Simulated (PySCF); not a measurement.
# CH3P (phosphethene): levels of theory compared

Aim: a comparison of 4 runs (HF-D4/3-21G, HF-D3(BJ)/6-311+G**, APF/6-31G, U-wB97M-D3(BJ)/6-311++G**) of CH3P (phosphethene). Input form: a Python script.

Program for the calculation: PySCF 2.14.0.

## 1. The structure to begin with

CH3P: 5 atoms, total charge 0, spin state singlet. As SMILES, `C=P`. The coordinates come from a GFN2-xTB relaxation.

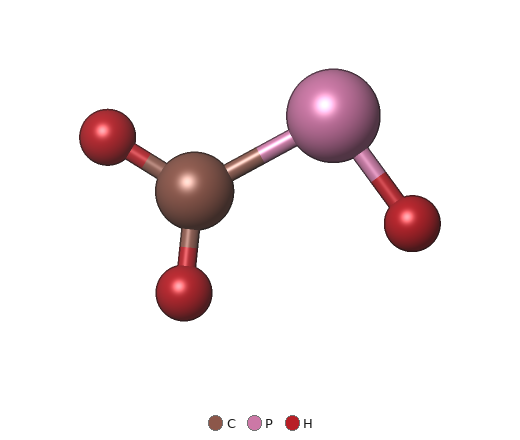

Viewed from a chosen angle; carbon brown, phosphorus pink, hydrogen red.

## 2. Localised orbitals at HF-D4/3-21G (sfX2C, density fitting) (run 1)

File job.py:

```python
import numpy
from pyscf import gto, scf, lo
from pyscf import df

molecule = gto.M(
    atom='''
C
P 1 1.662982
H 1 1.07806 2 119.70911
H 1 1.076798 3 115.84791 2 179.95344
H 2 1.407643 1 97.73384 4 0.00844
''',
    basis='3-21g',
    verbose=4,
    spin=0,
    max_memory=1860,
)

hf = scf.RHF(molecule)
hf = hf.x2c()
hf = hf.density_fit(auxbasis=df.aug_etb(molecule, beta=2.0))
hf.disp = 'd4'
hf.kernel()

e_final = hf.e_tot
print(f'total energy: {e_final:.8f} hartree')
occ = hf.mo_coeff[:, 0:molecule.nelec[0]]
loc = lo.PM(molecule, occ).kernel()
r1 = numpy.einsum('xij,ip,jp->px', molecule.intor('int1e_r'), loc, loc)
spread = numpy.einsum('ij,ip,jp->p', molecule.intor('int1e_r2'), loc, loc) - (r1 ** 2).sum(1)
centres = r1 * 0.529177
print('orbital  centre (A)  spread (bohr^2)')
for i, (c, s) in enumerate(zip(centres, spread), 1):
    print('%3d %9.4f %9.4f %9.4f %9.4f' % (i, *c, s))
```

On the command line:

```sh
OMP_NUM_THREADS=1 python job.py
```

The program printed:

```text
PySCF version 2.14.0

[... 71 lines left out ...]
converged SCF energy = -379.055669484216
total energy: -379.05566948 hartree
[... 33 lines left out ...]
 12    0.8240   -0.0001    0.0000    7.3109
```

It took 0.7 s on 1 thread of Arm Neoverse V2, shared host; peak memory 0.12 GiB.

## 3. The energy at HF-D3(BJ)/6-311+G(d,p) (SS(V)PE water) (run 2)

File calc.py:

```python
from pyscf import gto, solvent

mol = gto.M(
    atom='''
C
P 1 1.662982
H 1 1.07806 2 119.70911
H 1 1.076798 3 115.84791 2 179.95344
H 2 1.407643 1 97.73384 4 0.00844
''',
    spin=0,
    max_memory=1860,
    basis='6-311+g**',
    charge=0,
    symmetry=True,
    verbose=4,
)

hf = mol.RHF()
hf = hf.PCM()
hf.with_solvent.method = 'SS(V)PE'
hf.with_solvent.eps = 78.3553  # water
hf.disp = 'd3bj'
hf.kernel()

e_tot = hf.e_tot
print('E = %.10f Eh' % e_tot)
hf.analyze()
```

On the command line:

```sh
OMP_NUM_THREADS=1 python calc.py
```

The program printed:

```text
PySCF version 2.14.0

[... 51 lines left out ...]
Solvent Energy = -0.000273405048219238
[... 43 lines left out ...]
converged SCF energy = -380.353778291891
[... 14 lines left out ...]
MO #4   energy= -5.37849646946007  occ= 2
[... 10 lines left out ...]
MO #15  energy= 0.0795344755478956 occ= 0
[... 10 lines left out ...]
MO #26  energy= 0.401254750189796  occ= 0
[... 10 lines left out ...]
MO #37  energy= 0.918144718365209  occ= 0
[... 10 lines left out ...]
MO #48  energy= 1.84783197475701   occ= 0
[... 10 lines left out ...]
MO #59  energy= 2.9026596912421    occ= 0
[... 10 lines left out ...]
MO #70  energy= 166.209609712356   occ= 0
[... 78 lines left out ...]
Dipole moment(X, Y, Z, Debye): -1.22026, -0.00137, -0.83354
```

It took 5.1 s on 1 thread of Arm Neoverse V2, shared host; peak memory 0.21 GiB.

Run 3 isn't shown in full; the table further down has it.

## 4. A stability test at U-wB97M-D3(BJ)/6-311++G(d,p) (run 4)

File run.py:

```python
# phosphethene
from pyscf import gto, dft

mol = gto.M(
    atom='''
C     -0.215490    -0.492820     0.091040
P      0.745240     0.776720     0.571430
H     -0.319450    -1.355480     0.729180
H     -0.760850    -0.526780    -0.836820
H      0.550550     1.598360    -0.554830
''',
    max_memory=1860,
    verbose=4,
    basis='6-311++g**',
    spin=0,
)

calc0 = dft.UKS(mol)
calc0.xc = 'wb97m-d3bj'
calc0.kernel()

e_final = calc0.e_tot
print(f'total energy: {e_final:.8f} hartree')
mo_i, mo_e, stable_i, stable_e = calc0.stability(internal=True, external=True, return_status=True)
print('stable: internal', stable_i, 'external', stable_e)
```

On the command line:

```sh
OMP_NUM_THREADS=1 python run.py
```

The program printed:

```text
PySCF version 2.14.0

[... 108 lines left out ...]
converged SCF energy = -381.290382983468  <S^2> = 4.8981263e-11  2S+1 = 1
total energy: -381.29038298 hartree
[... 6 lines left out ...]
stable: internal True external True
```

It took 4 min on 1 thread of Arm Neoverse V2, shared host; peak memory 0.52 GiB.

## 5. The series

| run | level | task | integral approximation | energy (Eh) | dipole moment (D) | HOMO energy (eV) | LUMO energy (eV) | wall time |
| --- | --- | --- | --- | --- | --- | --- | --- | --- |
| 1 | HF-D4/3-21G (sfX2C, density fitting) | localise | etb | -379.055669 | 1.48 | -9.91 | 2.10 | 0.7 s |
| 2 | HF-D3(BJ)/6-311+G** (SS(V)PE water) | energy | none | -380.353778 | 1.48 | -9.77 | 1.41 | 5.1 s |
| 3 | APF/6-31G (density fitting) | localise | auto | -381.030001 | 1.53 | -7.66 | -1.67 | 2.9 s |
| 4 | U-wB97M-D3(BJ)/6-311++G** | stability | none | -381.290383 | 0.90 | -10.03 | 0.07 | 4 min |

## 6. Outcome

| quantity | value |
| --- | --- |
| run 4: total energy | -381.29038 Eh |
| run 4: dipole moment | 0.90 D |
| run 4: HOMO energy | -10.03 eV |
| run 4: LUMO energy | 0.07 eV |
| run 4: HOMO–LUMO gap | 10.10 eV |
| run 4: dispersion energy | -10.62 kJ/mol |

**Reading.** The dipole moment (its size) runs from 0.90 D (U-wB97M-D3(BJ)/6-311++G**) to 1.53 D (APF/6-31G). The two ends differ in method and basis. The HOMO–LUMO gap runs from 5.99 eV (APF/6-31G) to 12.02 eV (HF-D4/3-21G). The two ends differ in method and basis and Hamiltonian. Totals of different functionals can't be ranked against each other. Some runs of one species differ in core potentials or relativity; totals across that change don't compare. All runs together took 4.2 min, the longest 4 min.
